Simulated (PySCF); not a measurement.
## Geometry relaxation of CF₂

- system: CF₂, SMILES F[C]F
- method: HF/6-31G*, RHF (PySCF 2.14.0)

The geometry comes from this level: GFN2-xTB symmetrised. Figures and captions count atoms from 1; the log counts them from 0 in places.

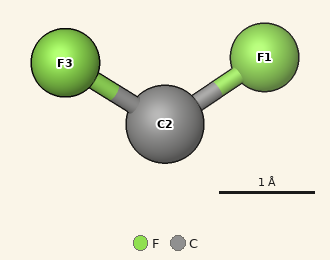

**Figure 1.** The structure as given in the input (ball-and-stick view, seen at a tilt; atoms are numbered from 1 in the order of the input). Bond lengths as drawn: C–F 1.32 Å.

### The input (run.py)
```python
import numpy
from pyscf import gto, symm
from pyscf.hessian import thermo
from pyscf.geomopt.geometric_solver import kernel as optimise

mol = gto.M(
    atom='''
F    0.442714   0.994737   0.353748
C    0.372417  -0.310325   0.170601
F   -0.678151  -0.798545  -0.461598
''',
    basis='6-31g*',
    spin=0,
    charge=0,
    verbose=3,
    max_memory=1860,
)

calc0 = mol.RHF()
calc0.conv_tol = 1e-10
converged, mol_eq = optimise(calc0, maxsteps=80)
print('converged:', converged)
print(mol_eq.tostring())

calc0.reset(mol_eq)
mol = mol_eq
calc0.kernel()
e_final = calc0.e_tot
print('E = %.10f Eh' % e_final)
hess = calc0.Hessian().kernel()
modes = thermo.harmonic_analysis(mol, hess)
print('frequencies (1/cm)', numpy.round(modes['freq_wavenumber'], 1))
symm.geom.TOLERANCE = 1e-3  # for the symmetry number
th = thermo.thermo(calc0, modes['freq_au'], 298.15, 101325)
thermo.dump_thermo(mol, th)
```

Command:
```bash
OMP_NUM_THREADS=1 python run.py
```

### Log
```
#|     Arguments passed to driver run_optimizer():      |#
customengine              <pyscf.geomopt.geometric_solver.PySCFEngine object>
maxiter                   80
----------------------------------------------------------
Custom engine selected.
Bonds will be generated from interatomic distances less than 1.20 times sum of covalent radii
9 internal coordinates being used (instead of 9 Cartesians)
Internal coordinate system (atoms numbered from 1):
Distance 1-2
Distance 2-3
Angle 1-2-3
Translation-X 1-3
Translation-Y 1-3
Translation-Z 1-3
Rotation-A 1-3
Rotation-B 1-3
Rotation-C 1-3
<class 'geometric.internal.Distance'> : 2
<class 'geometric.internal.Angle'> : 1
<class 'geometric.internal.TranslationX'> : 1
<class 'geometric.internal.TranslationY'> : 1
<class 'geometric.internal.TranslationZ'> : 1
<class 'geometric.internal.RotationA'> : 1
<class 'geometric.internal.RotationB'> : 1
<class 'geometric.internal.RotationC'> : 1
> ===== Optimization Info: ====
> Job type: Energy minimization
> Maximum number of optimization cycles: 80
> Initial / maximum trust radius (Angstrom): 0.100 / 0.300
> Convergence Criteria:
> Will converge when all 5 criteria are reached:
>  |Delta-E| < 1.00e-06
>  RMS-Grad  < 3.00e-04
>  Max-Grad  < 4.50e-04
>  RMS-Disp  < 1.20e-03
>  Max-Disp  < 1.80e-03
> === End Optimization Info ===

Geometry optimization cycle 1
Cartesian coordinates (Angstrom)
 Atom        New coordinates             dX        dY        dZ
   F   0.442714   0.994737   0.353748    0.000000  0.000000  0.000000
   C   0.372417  -0.310325   0.170601    0.000000  0.000000  0.000000
   F  -0.678151  -0.798545  -0.461598    0.000000  0.000000  0.000000

WARN: Mole.unit (angstrom) is changed to Bohr

converged SCF energy = -236.638307614871
--------------- RHF_Scanner gradients ---------------
         x                y                z
0 F     0.0446634976     0.0386916828     0.0288624411
1 C    -0.0269231835     0.0224465482    -0.0123319091
2 F    -0.0177403141    -0.0611382310    -0.0165305320
----------------------------------------------
cycle 1: E = -236.638307615  dE = -236.638  norm(grad) = 0.100158
Step    0 : Gradient = 5.783e-02/6.577e-02 (rms/max) Energy = -236.6383076149
Hessian Eigenvalues: 5.00000e-02 5.00000e-02 5.00000e-02 ... 2.50000e-01 6.19949e-01 6.20002e-01

Geometry optimization cycle 2
Cartesian coordinates (Angstrom)
 Atom        New coordinates             dX        dY        dZ
   F   0.365538   0.934177   0.304572   -0.077176 -0.060560 -0.049176
   C   0.424128  -0.353419   0.194289    0.051711 -0.043094  0.023688
   F  -0.652686  -0.694891  -0.436110    0.025465  0.103654  0.025488
converged SCF energy = -236.657327004742
--------------- RHF_Scanner gradients ---------------
         x                y                z
0 F     0.0041170931     0.0132711150     0.0037347637
1 C     0.0055016367    -0.0045757917     0.0025211972
2 F    -0.0096187298    -0.0086953233    -0.0062559610
----------------------------------------------
cycle 2: E = -236.657327005  dE = -0.0190194  norm(grad) = 0.0217221
Step    1 : Displace = 9.862e-02/1.097e-01 (rms/max) Trust = 1.000e-01 (=) Grad = 1.254e-02/1.440e-02 (rms/max) E (change) = -236.6573270047 (-1.902e-02) Quality = 0.804
Hessian Eigenvalues: 5.00000e-02 5.00000e-02 5.00000e-02 ... 4.67540e-01 5.76190e-01 6.19975e-01

Geometry optimization cycle 3
Cartesian coordinates (Angstrom)
 Atom        New coordinates             dX        dY        dZ
   F   0.354147   0.919632   0.296694   -0.011390 -0.014545 -0.007878
   C   0.427148  -0.355940   0.195672    0.003020 -0.002521  0.001383
   F  -0.644316  -0.677825  -0.429615    0.008370  0.017066  0.006495
converged SCF energy = -236.657666159523
--------------- RHF_Scanner gradients ---------------
         x                y                z
0 F    -0.0023483434    -0.0026562062    -0.0015863807
1 C     0.0009071192    -0.0007534253     0.0004158143
2 F     0.0014412243     0.0034096315     0.0011705664
----------------------------------------------
cycle 3: E = -236.65766616  dE = -0.000339155  norm(grad) = 0.00563233
Step    2 : Displace = 1.658e-02/2.009e-02 (rms/max) Trust = 1.414e-01 (+) Grad = 3.252e-03/3.884e-03 (rms/max) E (change) = -236.6576661595 (-3.392e-04) Quality = 0.709
Hessian Eigenvalues: 5.00000e-02 5.00000e-02 5.00000e-02 ... 4.88018e-01 6.19975e-01 7.27286e-01

Geometry optimization cycle 4
Cartesian coordinates (Angstrom)
 Atom        New coordinates             dX        dY        dZ
   F   0.357855   0.922980   0.299105    0.003708  0.003348  0.002411
   C   0.425024  -0.354170   0.194699   -0.002124  0.001770 -0.000973
   F  -0.645899  -0.682943  -0.431053   -0.001584 -0.005118 -0.001438
converged SCF energy = -236.657708071539
--------------- RHF_Scanner gradients ---------------
         x                y                z
0 F     0.0000857456     0.0001560728     0.0000644643
1 C     0.0000167475    -0.0000125607     0.0000078263
2 F    -0.0001024931    -0.0001435121    -0.0000722905
----------------------------------------------
cycle 4: E = -236.657708072  dE = -4.1912e-05  norm(grad) = 0.000269616
Step    3 : Displace = 4.835e-03/5.547e-03 (rms/max) Trust = 1.414e-01 (=) Grad = 1.557e-04/1.906e-04 (rms/max) E (change) = -236.6577080715 (-4.191e-05) Quality = 0.953
Hessian Eigenvalues: 5.00000e-02 5.00000e-02 5.00000e-02 ... 4.86981e-01 6.19975e-01 7.59010e-01

Geometry optimization cycle 5
Cartesian coordinates (Angstrom)
 Atom        New coordinates             dX        dY        dZ
   F   0.357718   0.922828   0.299012   -0.000137 -0.000152 -0.000092
   C   0.425079  -0.354217   0.194724    0.000055 -0.000047  0.000025
   F  -0.645817  -0.682744  -0.430985    0.000082  0.000199  0.000067
converged SCF energy = -236.657708149748
--------------- RHF_Scanner gradients ---------------
         x                y                z
0 F     0.0000017819     0.0000006970     0.0000010578
1 C    -0.0000013413     0.0000016067    -0.0000005603
2 F    -0.0000004406    -0.0000023037    -0.0000004975
----------------------------------------------
cycle 5: E = -236.65770815  dE = -7.82081e-08  norm(grad) = 3.90168e-06
```

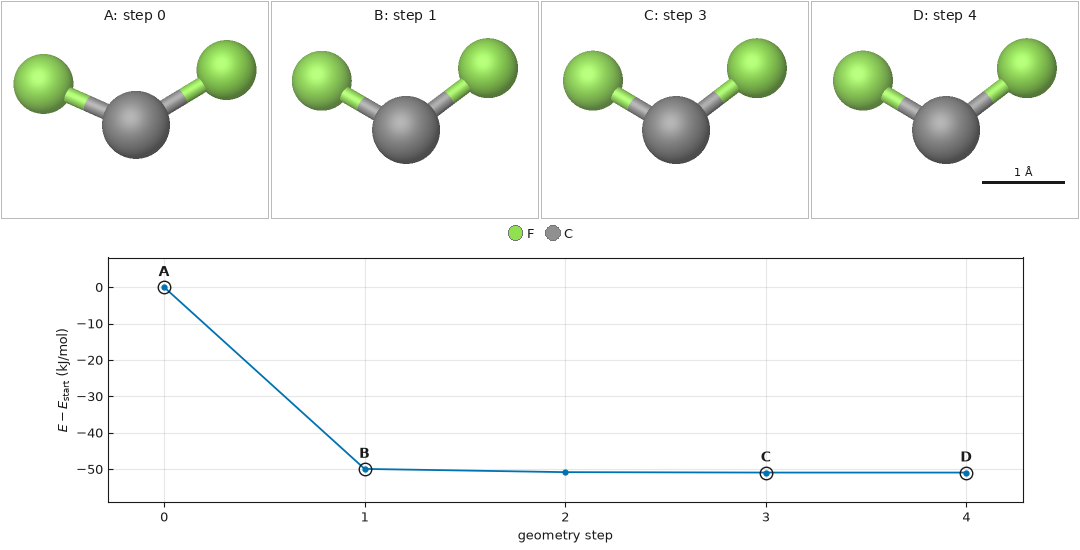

**Figure 2.** Frames of the relaxation (ball-and-stick view, seen at a tilt) above the curves, on which the letters mark them (steps are counted from 0).

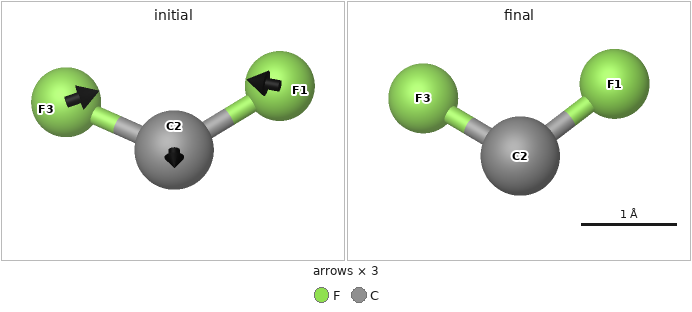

**Figure 3.** Before (left) and after (right) the relaxation, at one scale (ball-and-stick view, seen at a tilt). The black arrows give the displacements, magnified 3 times. The largest moves after the best rigid fit, 0.12 Å, are those of F1 and F3. By element the largest moves are F 0.12 Å, C 0.07 Å. Distances before and after: C2–F3 1.320 → 1.283 Å. Among the angles that change: F1–C2–F3 118.3° → 104.5°. After 4 geometry steps the energy has fallen by 50.9 kJ/mol. The largest force component goes from 3.1 to 0.00012 eV/Å. (Atoms are counted from 1 in the order of the input.)

```
Step    4 : Displace = 1.891e-04/2.253e-04 (rms/max) Trust = 2.000e-01 (+) Grad = 2.253e-06/2.398e-06 (rms/max) E (change) = -236.6577081497 (-7.821e-08) Quality = 1.014
Hessian Eigenvalues: 5.00000e-02 5.00000e-02 5.00000e-02 ... 4.86981e-01 6.19975e-01 7.59010e-01
Converged! =D

converged: True
F           0.35771776        0.92282830        0.29901246
C           0.42507906       -0.35421702        0.19472387
F          -0.64581682       -0.68274427       -0.43098533
converged SCF energy = -236.657708149748
E = -236.6577081497 Eh
frequencies (1/cm) [ 726.7 1294.6 1389.5]
temperature 298.1500 [K]
pressure 101325.00 [Pa]
Rotational constants [GHz] 89.78116 12.91994 11.29459
Symmetry number 2
Zero-point energy (ZPE) 0.00777 [Eh]   20400.554 [J/mol]
                           tot       elec      trans        rot        vib
Entropy [J/mol/K]       239.874      0.000    157.537     80.987      1.350
Cv [J/mol/K]             29.292      0.000     12.472     12.472      4.349
Cp [J/mol/K]             37.607      0.000     20.786     12.472      4.349
Internal energy [J/mol]                      3718.434   3718.434  20719.797
Internal energy [Eh]   -236.64698  -236.65771
Enthalpy [J/mol]                             6197.391   3718.434  20719.797
Enthalpy [Eh]          -236.64604
Gibbs free energy [J/mol]                  -40772.357 -20427.702  20317.213
Gibbs free energy [Eh] -236.67328
```

### Trajectory as extended XYZ (Å, eV, eV/Å), 5 frames, from step=0 to step=4
```
3
Properties=species:S:1:pos:R:3:forces:R:3 step=0 energy=-6439.25639
F     0.4427    0.9947    0.3537   -2.2967  -1.9896  -1.4842
C     0.3724   -0.3103    0.1706    1.3844  -1.1542   0.6341
F    -0.6782   -0.7985   -0.4616    0.9122   3.1439   0.8500
3
Properties=species:S:1:pos:R:3:forces:R:3 step=1 energy=-6439.77393
F     0.3655    0.9342    0.3046   -0.2117  -0.6824  -0.1920
C     0.4241   -0.3534    0.1943   -0.2829   0.2353  -0.1296
F    -0.6527   -0.6949   -0.4361    0.4946   0.4471   0.3217
3
Properties=species:S:1:pos:R:3:forces:R:3 step=2 energy=-6439.78316
F     0.3541    0.9196    0.2967    0.1208   0.1366   0.0816
C     0.4271   -0.3559    0.1957   -0.0466   0.0387  -0.0214
F    -0.6443   -0.6778   -0.4296   -0.0741  -0.1753  -0.0602
3
Properties=species:S:1:pos:R:3:forces:R:3 step=3 energy=-6439.78430
F     0.3579    0.9230    0.2991   -0.0044  -0.0080  -0.0033
C     0.4250   -0.3542    0.1947   -0.0009   0.0006  -0.0004
F    -0.6459   -0.6829   -0.4311    0.0053   0.0074   0.0037
3
Properties=species:S:1:pos:R:3:forces:R:3 step=4 energy=-6439.78430
F     0.3577    0.9228    0.2990   -0.0001   0.0000  -0.0001
C     0.4251   -0.3542    0.1947    0.0001  -0.0001   0.0000
F    -0.6458   -0.6827   -0.4310    0.0000   0.0001   0.0000
```

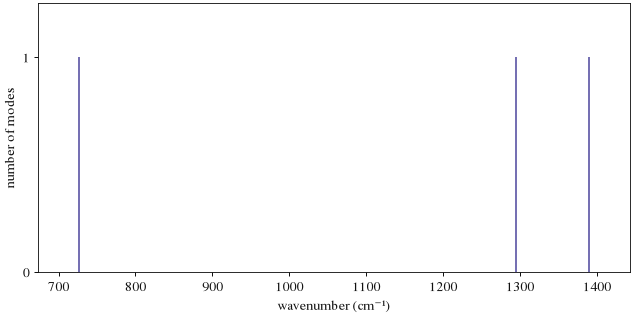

**Figure 4.** Harmonic vibrational wavenumbers from the force constants; neighbouring modes closer than 3 cm⁻¹ are counted in one stick. 3 modes from 727 to 1389 cm⁻¹, none imaginary.

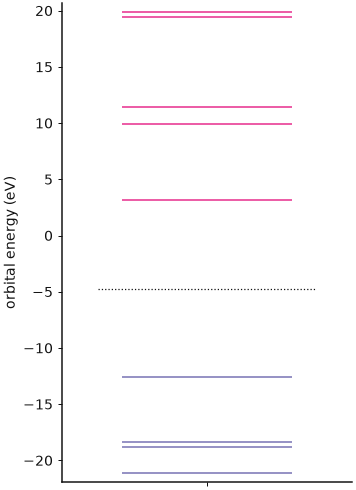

**Figure 5.** Orbital energies near the frontier; the dotted line parts filled from empty levels, and levels within 0.02 eV of each other stand side by side. Highest filled −12.57 eV, lowest empty 3.13 eV, 15.70 eV apart.

### Key numbers

```csv
quantity,value
outcome,converged
total energy,−236.657708 hartree
basis functions,42
HOMO,−12.57 eV
LUMO,3.13 eV
zero-point energy,0.007770 hartree
dipole moment,0.38 D
"wavenumbers, lowest and highest",727 and 1389 cm⁻¹
hardware,"1 thread of Arm Neoverse V1, 24 GiB of memory available, shared host"
wall time,6.9 s
peak memory,0.14 GiB
```
